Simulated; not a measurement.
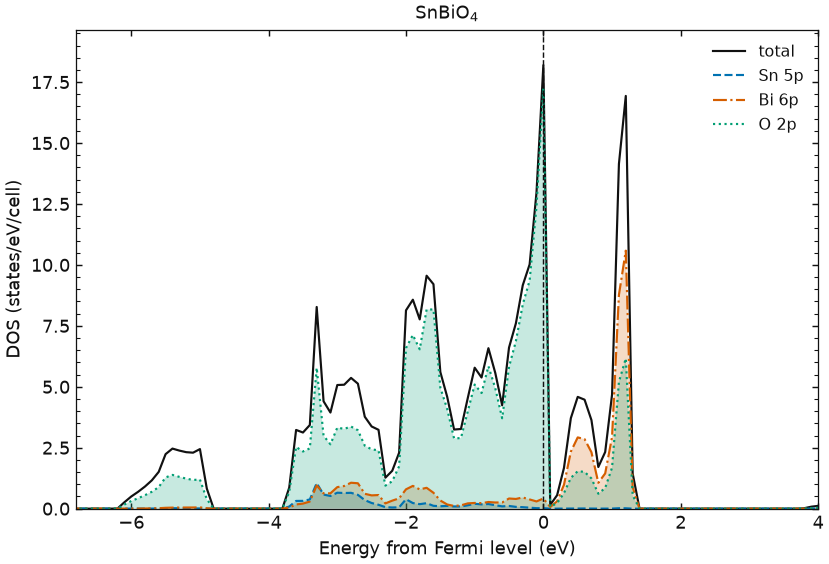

Density of states. Energies are counted from the Fermi level. The partial curves are projected on Löwdin-orthogonalised atomic shells.

Calculation on SnBiO₄, space group F-43m, 6 atoms in the cell.

Computed with an electronic-structure code: DFT PBE, scalar-relativistic, plane waves, PAW, no spin polarisation, 8×8×8 k mesh, 420 eV cutoff, Gaussian smearing of 0.1 eV.

Metal or insulator, and how many states lie at the Fermi level?

It is a metal. The density of states at the Fermi level isn't well fixed here: it changes fast, and within 0.3 eV it runs from 0.15 to 18 per eV and cell.

The structure is an invented one, so it need not be a known or stable phase. The electron count is odd and the run has no spin polarisation, so a magnetic state may lie lower. Spin-orbit coupling is left out, which matters for Bi.

Cost: the PBE single point behind this (6 atoms in its input) needed 1.7 min (wall time) on one thread of Arm Neoverse V2, with a peak memory of 0.54 GiB. The host was shared with other jobs. The program was a development build.
